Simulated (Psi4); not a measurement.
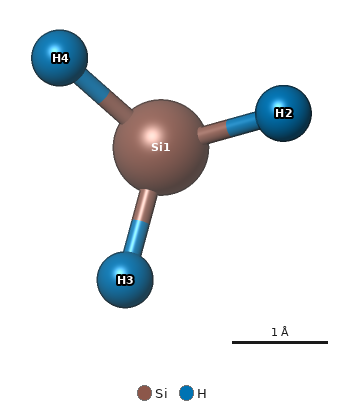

Fig. 1: The structure as given in the input (ball-and-stick view, seen on its broad side; atoms are numbered from 1 in the order of the input). Bond lengths as drawn: H–Si 1.48 Å.

# Single-point calculation of SiH$_{3}$

System: SiH$_{3}$, multiplicity 2.
Method: HF/def2-SVP, UHF (Psi4 1.11).

Log:
```
Psi4 1.11 release

   => Loading Basis Set <=

    Name: DEF2-SVP
    Role: ORBITAL
    Keyword: BASIS

         ---------------------------------------------------------
                                   SCF
                              UHF Reference
                        1 Threads,   1525 MiB Core
         ---------------------------------------------------------

  ==> Geometry <==

    Molecular point group: c1
    Full point group: C1

    Geometry (in Angstrom), charge = 0, multiplicity = 2:

       Center              X                  Y                   Z               Mass
    ------------   -----------------  -----------------  -----------------  -----------------
         SI          -0.037432087362     0.005175602143     0.025247315481    27.976926534650
         H           -0.448532087362    -0.168124397857    -1.387752684519     1.007825032230
         H            0.687867912638    -1.193424397857     0.507547315481     1.007825032230
         H            0.799767912638     1.217875602143     0.179347315481     1.007825032230

  Running in c1 symmetry.

  Rotational constants: A =      4.70494  B =      4.70460  C =      2.81841 [cm^-1]
  Rotational constants: A = 141050.63902  B = 141040.39101  C =  84493.72042 [MHz]
  Nuclear repulsion =   15.651722811681012

  Charge       = 0
  Multiplicity = 2
  Electrons    = 17
  Nalpha       = 9
  Nbeta        = 8

  ==> Algorithm <==

  SCF Algorithm Type is DF.
  DIIS enabled.
  MOM disabled.
  Fractional occupation disabled.
  Guess Type is SAD.
  Energy threshold   = 1.00e-06
  Density threshold  = 1.00e-06
  Integral threshold = 1.00e-12

  ==> Primary Basis <==

  Basis Set: DEF2-SVP
    Blend: DEF2-SVP
    Number of shells: 17
    Number of basis functions: 33
    Number of Cartesian functions: 34
    Spherical Harmonics?: true
    Max angular momentum: 2

   => Loading Basis Set <=

    Name: (DEF2-SVP AUX)
    Role: JKFIT
    Keyword: DF_BASIS_SCF

  ==> Integral Setup <==

  DFHelper Memory: AOs need 0.002 GiB; user supplied 1.118 GiB.
  SCF_SUBTYPE=INCORE selected. In-core MEM_DF algorithm will be used.
  Using in-core AOs.

  ==> MemDFJK: Density-Fitted J/K Matrices <==

    J tasked:                   Yes
    K tasked:                   Yes
    wK tasked:                   No
    Memory [MiB]:              1144
    Algorithm:                 Core
    Schwarz Cutoff:           1E-12
    Mask sparsity (%):       0.0000
    Fitting Condition:        1E-10

   => Auxiliary Basis Set <=

  Basis Set: (DEF2-SVP AUX)
    Blend: DEF2-UNIVERSAL-JKFIT
    Number of shells: 56
    Number of basis functions: 182
    Number of Cartesian functions: 215
    Spherical Harmonics?: true
    Max angular momentum: 4

  Minimum eigenvalue in the overlap matrix is 2.0749705800E-02.
  Reciprocal condition number of the overlap matrix is 5.3965900238E-03.
    Using symmetric orthogonalization.

  ==> Pre-Iterations <==

  SCF Guess: Superposition of Atomic Densities via on-the-fly atomic UHF (no occupation information).

   -------------------------
    Irrep   Nso     Nmo
   -------------------------
     A         33      33
   -------------------------
    Total      33      33
   -------------------------

  ==> Iterations <==

                           Total Energy        Delta E     RMS |[F,P]|

   @DF-UHF iter SAD:  -290.00925056746087   -2.90009e+02   0.00000e+00
   @DF-UHF iter   1:  -290.51565609283500   -5.06406e-01   3.24917e-03 DIIS/ADIIS
   @DF-UHF iter   2:  -290.53132946379532   -1.56734e-02   1.11205e-03 DIIS/ADIIS
   @DF-UHF iter   3:  -290.53384880245716   -2.51934e-03   2.55037e-04 DIIS/ADIIS
   @DF-UHF iter   4:  -290.53401444966346   -1.65647e-04   7.58898e-05 DIIS
   @DF-UHF iter   5:  -290.53403096819278   -1.65185e-05   2.25332e-05 DIIS
   @DF-UHF iter   6:  -290.53403237580608   -1.40761e-06   5.57160e-06 DIIS
   @DF-UHF iter   7:  -290.53403244043335   -6.46273e-08   1.24841e-06 DIIS
   @DF-UHF iter   8:  -290.53403244342428   -2.99093e-09   3.73033e-07 DIIS
  Energy and wave function converged.

  ==> Post-Iterations <==

   @Spin Contamination Metric:   3.950292515E-03
   @S^2 Expected:                7.500000000E-01
   @S^2 Observed:                7.539502925E-01
   @S   Expected:                5.000000000E-01
   @S   Observed:                5.000000000E-01

    Orbital Energies [Eh]
    ---------------------

    Alpha Occupied:

       1A    -68.762809     2A     -6.137525     3A     -4.253891
       4A     -4.244143     5A     -4.244143     6A     -0.729570
       7A     -0.492164     8A     -0.492146     9A     -0.338760

    Alpha Virtual:

      10A      0.167644    11A      0.167654    12A      0.205281
      13A      0.282707    14A      0.456545    15A      0.456558
      16A      0.516824    17A      0.603521    18A      0.603523
      19A      0.702050    20A      0.702060    21A      0.702857
      22A      0.859407    23A      1.148829    24A      1.148887
      25A      1.628069    26A      1.741305    27A      1.741316
      28A      1.886533    29A      1.995411    30A      1.995439
      31A      2.250881    32A      2.481012    33A      2.481084

    Beta Occupied:

       1A    -68.756818     2A     -6.128622     3A     -4.240028
       4A     -4.240027     5A     -4.231647     6A     -0.683247
       7A     -0.484303     8A     -0.484285

    Beta Virtual:

       9A      0.048892    10A      0.196320    11A      0.196331
      12A      0.223633    13A      0.307173    14A      0.460347
      15A      0.460360    16A      0.598463    17A      0.646036
      18A      0.646039    19A      0.725724    20A      0.725734
      21A      0.733997    22A      0.891009    23A      1.158663
      24A      1.158721    25A      1.628818    26A      1.749310
      27A      1.749322    28A      1.890451    29A      1.999802
      30A      1.999829    31A      2.254427    32A      2.485840
      33A      2.485912

    Final Occupation by Irrep:
              A
    DOCC [     8 ]
    SOCC [     1 ]
    NA   [     9 ]
    NB   [     8 ]

  @DF-UHF Final Energy:  -290.53403244342428

   => Energetics <=

    Nuclear Repulsion Energy =             15.6517228116810116
    One-Electron Energy =                -433.4273827998742377
    Two-Electron Energy =                 127.2416275447689316
    Total Energy =                       -290.5340324434242802

  UHF NO Occupations:
  HONO-2 :    7  A 1.9997885
  HONO-1 :    8  A 1.9984480
  HONO-0 :    9  A 1.0000000
  LUNO+0 :   10  A 0.0015520
  LUNO+1 :   11  A 0.0002115
  LUNO+2 :   12  A 0.0002114
  LUNO+3 :   13  A 0.0000012

Computation Completed

Properties will be evaluated at   0.000000,   0.000000,   0.000000 [a0]

Properties computed using the SCF density matrix

 Multipole Moments:

 ------------------------------------------------------------------------------------
     Multipole            Electronic (a.u.)      Nuclear  (a.u.)        Total (a.u.)
 ------------------------------------------------------------------------------------

 L = 1.  Multiply by 2.5417464519 to convert [e a0] to [Debye]
 Dipole X            :         -1.0433855            0.9733120           -0.0700735
 Dipole Y            :          0.1443015           -0.1345764            0.0097251
 Dipole Z            :          0.7038219           -0.6564826            0.0473392
 Magnitude           :                                                    0.0851227

 ------------------------------------------------------------------------------------

	total time  =          1 seconds =       0.02 minutes
```

Standard output:
```
total energy -290.53403244 hartree = -7905.83370 eV
CURRENT ENERGY                                   -290.5340324434
CURRENT REFERENCE ENERGY                         -290.5340324434
DD SOLVATION ENERGY                                 0.0000000000
HF KINETIC ENERGY                                 290.4620233674
HF POTENTIAL ENERGY                              -580.9960558108
HF TOTAL ENERGY                                  -290.5340324434
HF VIRIAL RATIO                                     2.0002479122
NUCLEAR REPULSION ENERGY                           15.6517228117
ONE-ELECTRON ENERGY                              -433.4273827999
PCM POLARIZATION ENERGY                             0.0000000000
PE ENERGY                                           0.0000000000
SCF ITERATION ENERGY                             -290.5340324434
SCF ITERATIONS                                      8.0000000000
SCF TOTAL ENERGY                                 -290.5340324434
TWO-ELECTRON ENERGY                               127.2416275448
```

This output came from the following input.

Input file (job.py):
```python
import psi4

psi4.set_memory(1600000000)
psi4.set_num_threads(1)
psi4.set_output_file('h3si.out', False)

m = psi4.geometry("""
0 2
Si     0.043300    -0.019300    -0.030700
H     -0.367800    -0.192600    -1.443700
H      0.768600    -1.217900     0.451600
H      0.880500     1.193400     0.123400
units angstrom
symmetry c1
""")

psi4.set_options({
    'basis': 'def2-SVP',
    'reference': 'uhf',
})

e = psi4.energy("scf")
print(f'total energy {e:.8f} hartree = {e * 27.211386:.5f} eV')
for k, v in sorted(psi4.core.scalar_variables().items()):
    print(f'{k:45s} {v:18.10f}')
```

Launch command:
```bash
python job.py
```

Key numbers:

| quantity | value |
| --- | --- |
| outcome | converged |
| total energy | −290.534032 hartree |
| basis functions | 33 |
| ⟨S²⟩ | 0.754 |
| dipole moment | 0.22 D |
| hardware | 1 thread of AMD EPYC (Zen 5), 32 GiB of memory available, shared host |
| wall time | 1.1 s |
| peak memory | 0.18 GiB |
